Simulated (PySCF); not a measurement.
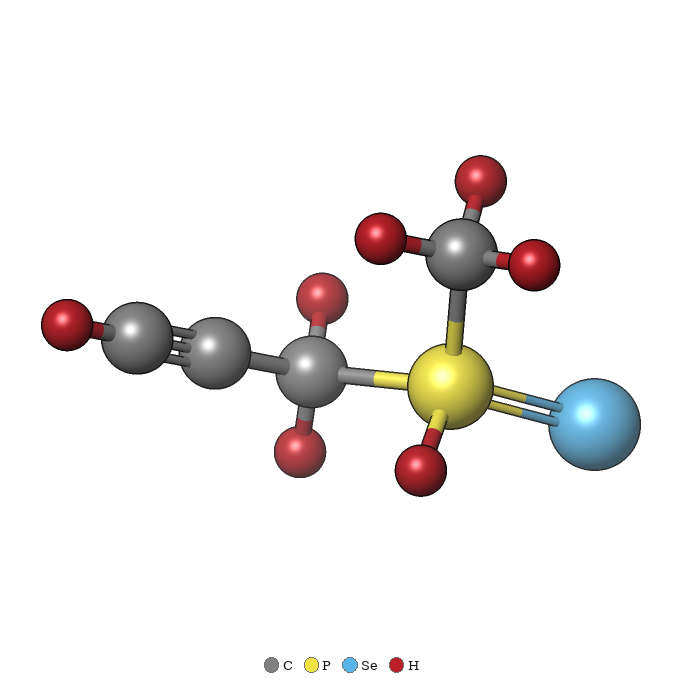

Computed geometry: GFN2-xTB optimisation. No frequency run is at hand to confirm it as a minimum. Method: CAM-B3LYP/def2-SVPD, gas phase (PySCF 2.14.0). Excitations: vertical, linear response.

### What is the lowest vertical singlet excitation?

5.01 eV.

### What is the dipole moment?

4.47 D.

### What is the LUMO energy (Kohn–Sham orbital)?

0.75 eV.

### What is the HOMO energy (Kohn–Sham orbital)?

−7.46 eV.

The geometry is semi-empirical. Around P, Se such bond lengths and angles can be off by a tenth of an ångström or more and by several degrees, and values that hang on the shape move with them.

Cost: the TDDFT CAM-B3LYP/def2-SVPD run behind this (13 atoms in its input) took 98 s (wall time) on one thread (processor not recorded).
